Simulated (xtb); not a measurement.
# CrH₆O₃F₃ (charge −1): calculation of the molecule and its ions

CrH₆O₃F₃, charge −1, multiplicity 3, computed with GFN2-xTB (xtb 6.7.1).

The geometry was optimised with GFN2-xTB.

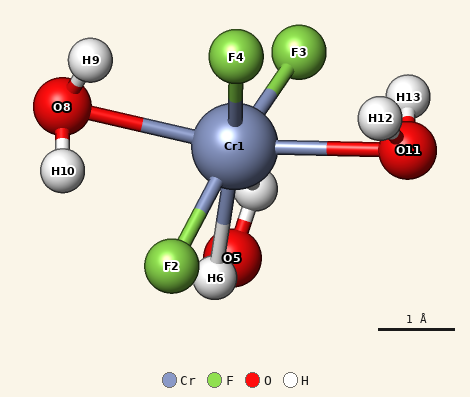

Fig. 1: The structure (ball-and-stick view, seen at a tilt; atoms are numbered from 1 in the order of the input). Sticks mark near contacts. Bond lengths as drawn: Cr–F 1.97 to 2.03 Å, Cr–H 2.10 Å, Cr–O 2.36 Å and H–O 0.97 Å.

### Summary

- outcome: converged
- electrons treated: 52
- total energy: −31.891758 hartree
- dispersion energy: −0.006716 hartree
- basis functions: 40
- hardware: 1 thread of Intel Xeon @ 2.70GHz, 189 GiB of memory available, shared host
- peak memory: 0.071 GiB

### Remarks

Settings chosen away from the usual ones: method = gfn2-xtb; task = vipea; x = {"accuracy": 0.1}; geo = {"prev": "A"}. The record of the run, not the program, notes: no spin polarisation: high-spin states lie too high.

### Input file (input.xyz)
```
13
mer-[CrF3(H2O)3]-
Cr     0.07205000     0.00499400    -0.00658400
F     -0.20085500     0.62113900     1.84688300
F     -0.22287500    -0.64210600    -1.84757000
F      2.10394300     0.04443700    -0.03059300
O     -2.45846800    -0.03386900     0.02287400
H     -1.87417800     0.12843600     0.77817900
H     -1.88673100    -0.23552100    -0.73245900
O      0.43765900     2.33073000    -0.07891500
H      1.33155400     2.00096300    -0.24898000
H      0.32510900     2.21134300     0.87670200
O      0.54146700    -2.30270200     0.07397400
H      1.42122400    -1.92937300     0.22744700
H      0.41009000    -2.19845900    -0.88095800
```

### File xtb.inp
```
$chrg -1
$spin 2
$end
```

Command:
```bash
xtb input.xyz --acc 0.1 -I xtb.inp --gfn 2 --vipea > input.out 2> xtb.err
```

### Output
```
* xtb version 6.7.1
   ID    Z sym.   atoms
    1   24 Cr     1
    2    9 F      2-4
    3    8 O      5, 8, 11
    4    1 H      6, 7, 9, 10, 12, 13

           -------------------------------------------------
          |                Calculation Setup                |
           -------------------------------------------------

          program call               : xtb input.xyz --acc 0.1 -I xtb.inp --gfn 2 --vipea
          coordinate file            : input.xyz
          omp threads                :                     1

molecular fragmentation (1/2 indicates fragments):
1111112222222
# atoms in fragment 1/2:     6     7
 fragment masses (1/2) :      126.00       37.04
CMA distance (Bohr)    :   0.966
constraining FC (au)   :  0.0500

           -------------------------------------------------
          |                 G F N 2 - x T B                 |
           -------------------------------------------------

      * Hamiltonian:
        H0-scaling (s, p, d)           1.850000    2.230000    2.230000
        zeta-weighting                 0.500000
      * Dispersion:
        s8                             2.700000
        a1                             0.520000
        a2                             5.000000
        s9                             5.000000
      * Repulsion:
        kExp                           1.500000    1.000000
        rExp                           1.000000
      * Coulomb:
        alpha                          2.000000
        third order                    shell-resolved
        anisotropic                    true
        a3                             3.000000
        a5                             4.000000
        cn-shift                       1.200000
        cn-exp                         4.000000
        max-rad                        5.000000

          ...................................................
          :                      SETUP                      :
          :.................................................:
          :  # basis functions                  40          :
          :  # atomic orbitals                  39          :
          :  # shells                           21          :
          :  # electrons                        52          :
          :  max. iterations                   250          :
          :  Hamiltonian                  GFN2-xTB          :
          :  restarted?                      false          :
          :  GBSA solvation                  false          :
          :  PC potential                    false          :
          :  electronic temp.          300.0000000     K    :
          :  accuracy                    0.1000000          :
          :  -> integral cutoff          0.3500000E+02      :
          :  -> integral neglect         0.1000000E-08      :
          :  -> SCF convergence          0.1000000E-06 Eh   :
          :  -> wf. convergence          0.1000000E-04 e    :
          :  Broyden damping             0.4000000          :
          :  net charge                         -1          :
          :  unpaired electrons                  2          :
          ...................................................

 iter      E             dE          RMSdq      gap      omega  full diag
   1    -29.7831878 -0.297832E+02  0.106E+01    0.94       0.0  T
   2    -26.2033475  0.357984E+01  0.159E+01    0.93       1.0  T
   3    -31.9627798 -0.575943E+01  0.379E+00    0.86       1.0  T
   4    -31.9783856 -0.156059E-01  0.279E+00    0.76       1.0  T
   5    -31.9845023 -0.611668E-02  0.161E+00    0.62       1.0  T
   6    -31.9867173 -0.221494E-02  0.447E-01    0.47       1.0  T
   7    -31.9880914 -0.137414E-02  0.236E-01    0.49       1.0  T
   8    -31.9879909  0.100498E-03  0.128E-01    0.49       1.0  T
   9    -31.9881052 -0.114271E-03  0.397E-02    0.50       1.0  T
  10    -31.9881130 -0.784745E-05  0.312E-02    0.50       1.0  T
  11    -31.9881216 -0.855334E-05  0.176E-02    0.50       1.6  T
  12    -31.9881218 -0.222116E-06  0.767E-03    0.50       3.6  T
  13    -31.9881218 -0.160701E-07  0.235E-03    0.50      11.8  T
  14    -31.9881219 -0.518116E-07  0.796E-04    0.50      34.8  T
  15    -31.9881219 -0.579641E-08  0.241E-04    0.50     115.2  T
  16    -31.9881219 -0.544762E-09  0.608E-05    0.50     456.4  T
  17    -31.9881219 -0.353602E-10  0.158E-05    0.50    1757.2  T

   *** convergence criteria satisfied after 17 iterations ***

         #    Occupation            Energy/Eh            Energy/eV
      -------------------------------------------------------------
         1        2.0000           -0.5746850             -15.6380
       ...           ...                  ...                  ...
        21        2.0000           -0.2552548              -6.9458
        22        2.0000           -0.2477309              -6.7411
        23        2.0000           -0.2466035              -6.7104
        24        2.0000           -0.2423678              -6.5952
        25        1.9901           -0.1328657              -3.6155
        26        1.0099           -0.1241207              -3.3775
        27        0.9999           -0.1110610              -3.0221 (HOMO)
        28        0.0001           -0.0926835              -2.5220 (LUMO)
        29                         -0.0379212              -1.0319
        30                          0.1599223               4.3517
        31                          0.2033469               5.5334
        32                          0.2376596               6.4670
       ...                                ...                  ...
        39                          1.8239053              49.6310
      -------------------------------------------------------------
                  HL-Gap            0.0183775 Eh            0.5001 eV
             Fermi-level           -0.1151827 Eh           -3.1343 eV

 transition dipole moment (au) for excitation:          26          27
     X       Y       Z
  -0.0001  -0.0422   0.0233  total (au/Debye):    0.048   0.123
 dE (eV)             :    0.355
 oscillator strength :  0.28627E-04

 SCC (total)                   0 d,  0 h,  0 min,  0.014 sec
 SCC setup                      ...        0 min,  0.000 sec (  0.693%)
 Dispersion                     ...        0 min,  0.000 sec (  0.381%)
 classical contributions        ...        0 min,  0.000 sec (  0.143%)
 integral evaluation            ...        0 min,  0.002 sec ( 11.700%)
 iterations                     ...        0 min,  0.007 sec ( 52.203%)
 molecular gradient             ...        0 min,  0.003 sec ( 23.224%)
 printout                       ...        0 min,  0.002 sec ( 11.549%)

         :::::::::::::::::::::::::::::::::::::::::::::::::::::
         ::                     SUMMARY                     ::
         :::::::::::::::::::::::::::::::::::::::::::::::::::::
         :: total energy             -31.891757985637 Eh    ::
         :: gradient norm              0.000096770080 Eh/a0 ::
         :: HOMO-LUMO gap              0.500077100789 eV    ::
         ::.................................................::
         :: SCC energy               -31.988096230327 Eh    ::
         :: -> isotropic ES            0.311966854431 Eh    ::
         :: -> anisotropic ES         -0.017186502538 Eh    ::
         :: -> anisotropic XC         -0.002686887586 Eh    ::
         :: -> dispersion             -0.006715784941 Eh    ::
         :: repulsion energy           0.096338244689 Eh    ::
         :: add. restraining           0.000000000000 Eh    ::
         :: total charge              -0.999999999932 e     ::
         :::::::::::::::::::::::::::::::::::::::::::::::::::::

           -------------------------------------------------
          |        vertical delta SCC IP calculation        |
           -------------------------------------------------

 iter      E             dE          RMSdq      gap      omega  full diag
   1    -31.5533921 -0.315534E+02  0.508E+00    0.36       0.0  T
   2    -27.8774004  0.367599E+01  0.134E+01    0.47       1.0  T
   3    -31.5448336 -0.366743E+01  0.405E+00    0.21       1.0  T
   4    -31.6222978 -0.774641E-01  0.240E+00    0.11       1.0  T
   5    -31.6952993 -0.730016E-01  0.160E+00    0.20       1.0  T
   6    -31.7126011 -0.173018E-01  0.998E-01    0.22       1.0  T
   7    -31.7117672  0.833901E-03  0.960E-01    0.21       1.0  T
   8    -31.7176389 -0.587161E-02  0.603E-01    0.22       1.0  T
   9    -31.7222877 -0.464882E-02  0.371E-01    0.24       1.0  T
  10    -31.7225005 -0.212823E-03  0.337E-01    0.24       1.0  T
  11    -31.7235870 -0.108650E-02  0.191E-01    0.27       1.0  T
  12    -31.7230948  0.492230E-03  0.192E-01    0.29       1.0  T
  13    -31.7235023 -0.407543E-03  0.775E-02    0.28       1.0  T
  14    -31.7235791 -0.768064E-04  0.465E-02    0.28       1.0  T
  15    -31.7236015 -0.224336E-04  0.915E-03    0.28       3.0  T
  16    -31.7236022 -0.673527E-06  0.521E-03    0.28       5.3  T
  17    -31.7236025 -0.318425E-06  0.122E-03    0.28      22.8  T
  18    -31.7236025 -0.241819E-09  0.259E-04    0.28     107.2  T
  19    -31.7236025 -0.913051E-09  0.174E-04    0.28     159.6  T
  20    -31.7236025 -0.961506E-10  0.482E-05    0.28     575.4  T
  21    -31.7236025 -0.828138E-11  0.922E-06    0.28    3007.0  T
     SCC iter.                  ...        0 min,  0.009 sec
     gradient                   ...        0 min,  0.003 sec
------------------------------------------------------------------------
empirical IP shift (eV):    4.8455
delta SCC IP (eV):    2.3524
------------------------------------------------------------------------
           -------------------------------------------------
          |        vertical delta SCC EA calculation        |
           -------------------------------------------------

 iter      E             dE          RMSdq      gap      omega  full diag
   1    -31.4116451 -0.314116E+02  0.633E+00    0.73       0.0  T
   2    -31.8985674 -0.486922E+00  0.470E+00    0.67       1.0  T
   3    -31.9141030 -0.155356E-01  0.228E+00    0.72       1.0  T
   4    -31.9150681 -0.965115E-03  0.215E+00    0.68       1.0  T
   5    -31.9161666 -0.109854E-02  0.110E+00    0.66       1.0  T
   6    -31.9165783 -0.411659E-03  0.313E-01    0.63       1.0  T
   7    -31.9165936 -0.153555E-04  0.105E-01    0.62       1.0  T
   8    -31.9166060 -0.123811E-04  0.407E-02    0.62       1.0  T
   9    -31.9166081 -0.210643E-05  0.209E-02    0.62       1.3  T
  10    -31.9166083 -0.152195E-06  0.294E-03    0.62       9.4  T
  11    -31.9166083 -0.202081E-07  0.204E-03    0.62      13.6  T
  12    -31.9166083 -0.724420E-09  0.776E-04    0.62      35.8  T
  13    -31.9166083 -0.125883E-09  0.171E-04    0.62     162.5  T
  14    -31.9166083 -0.521894E-11  0.244E-05    0.62    1135.1  T
  15    -31.9166083 -0.255795E-12  0.800E-06    0.62    3464.9  T
     SCC iter.                  ...        0 min,  0.007 sec
     gradient                   ...        0 min,  0.004 sec
------------------------------------------------------------------------
empirical EA shift (eV):    4.8455
delta SCC EA (eV):   -6.7915
------------------------------------------------------------------------
           -------------------------------------------------
          |                Property Printout                |
           -------------------------------------------------

    * Orbital Energies and Occupations

         #    Occupation            Energy/Eh            Energy/eV
      -------------------------------------------------------------
         1        2.0000           -0.3560480              -9.6886
       ...           ...                  ...                  ...
        15        2.0000           -0.1104984              -3.0068
        16        2.0000           -0.0242253              -0.6592
        17        2.0000           -0.0209479              -0.5700
        18        2.0000           -0.0198447              -0.5400
        19        2.0000           -0.0179490              -0.4884
        20        2.0000           -0.0176852              -0.4812
        21        2.0000           -0.0156335              -0.4254
        22        2.0000           -0.0124797              -0.3396
        23        2.0000           -0.0071326              -0.1941
        24        2.0000           -0.0066695              -0.1815
        25        2.0000            0.2640950               7.1864
        26        1.8226            0.2799123               7.6168
        27        1.1774            0.2828275               7.6961 (HOMO)
        28        0.0000            0.3057548               8.3200 (LUMO)
        29                          0.3169424               8.6244
        30                          0.4112884              11.1917
        31                          0.4141349              11.2692
        32                          0.4661724              12.6852
        33                          0.5700491              15.5118
        34                          0.5812078              15.8155
        35                          0.6219177              16.9232
        36                          1.1979726              32.5985
        37                          1.2607365              34.3064
        38                          1.8516612              50.3863
        39                          2.1171663              57.6110
      -------------------------------------------------------------
                  HL-Gap            0.0229273 Eh            0.6239 eV
             Fermi-level            0.2878413 Eh            7.8326 eV

     #   Z          covCN         q      C6AA      α(0)
     1  24 Cr       2.845     0.292   159.732    32.696
     2   9 F        0.640    -0.770    19.219     5.173
     3   9 F        0.640    -0.769    19.216     5.173
     4   9 F        0.614    -0.764    19.136     5.161
     5   8 O        1.721    -0.670    26.859     6.998
     6   1 H        0.914     0.304     0.699     1.307
     7   1 H        0.913     0.304     0.697     1.306
     8   8 O        1.914    -0.591    24.902     6.739
     9   1 H        0.808     0.310     0.690     1.304
    10   1 H        0.807     0.318     0.669     1.285
    11   8 O        1.913    -0.592    24.915     6.741
    12   1 H        0.808     0.311     0.688     1.302
    13   1 H        0.807     0.317     0.671     1.287

 Mol. C6AA /au·bohr⁶  :       1962.615011
 Mol. C8AA /au·bohr⁸  :      62572.928090
 Mol. α(0) /au        :         76.472731

Wiberg/Mayer (AO) data.
largest (>0.10) Wiberg bond orders for each atom

 ---------------------------------------------------------------------------
     #   Z sym  total        # sym  WBO       # sym  WBO       # sym  WBO
 ---------------------------------------------------------------------------
     1  24 Cr   1.490 --     4 F    0.375     3 F    0.351     2 F    0.350
                             8 O    0.107    11 O    0.107
     2   9 F    0.429 --     1 Cr   0.350
     3   9 F    0.429 --     1 Cr   0.351
     4   9 F    0.436 --     1 Cr   0.375
     5   8 O    1.787 --     7 H    0.851     6 H    0.851
     6   1 H    0.903 --     5 O    0.851
     7   1 H    0.904 --     5 O    0.851
     8   8 O    1.900 --     9 H    0.877    10 H    0.872     1 Cr   0.107
     9   1 H    0.903 --     8 O    0.877
    10   1 H    0.900 --     8 O    0.872
    11   8 O    1.899 --    12 H    0.876    13 H    0.872     1 Cr   0.107
    12   1 H    0.903 --    11 O    0.876
    13   1 H    0.900 --    11 O    0.872
 ---------------------------------------------------------------------------

Topologies differ in total number of bonds
Writing topology from bond orders to xtbtopo.mol

molecular dipole:
                 x           y           z       tot (Debye)
 q only:       -0.468      -0.029       0.029
   full:       -0.162      -0.027       0.031       0.424
molecular quadrupole (traceless):
                xx          xy          yy          xz          yz          zz
 q only:       -5.174      -0.151      10.432       0.017      -3.011      -5.257
  q+dip:       -5.443      -0.028       8.699      -0.010      -1.290      -3.256
   full:       -5.028      -0.043       8.797      -0.040      -0.444      -3.769

           -------------------------------------------------
          | TOTAL ENERGY              -31.820244399543 Eh   |
          | GRADIENT NORM               0.104182755184 Eh/α |
          | HOMO-LUMO GAP               0.623883583640 eV   |
           -------------------------------------------------

------------------------------------------------------------------------
------------------------------------------------------------------------
 total:
 *  cpu-time:     0 d,  0 h,  0 min,  0.053 sec
 * ratio c/w:     0.999 speedup
 SCF:
 *  cpu-time:     0 d,  0 h,  0 min,  0.040 sec
 * ratio c/w:     0.998 speedup
```

### Standard error
```
normal termination of xtb
```
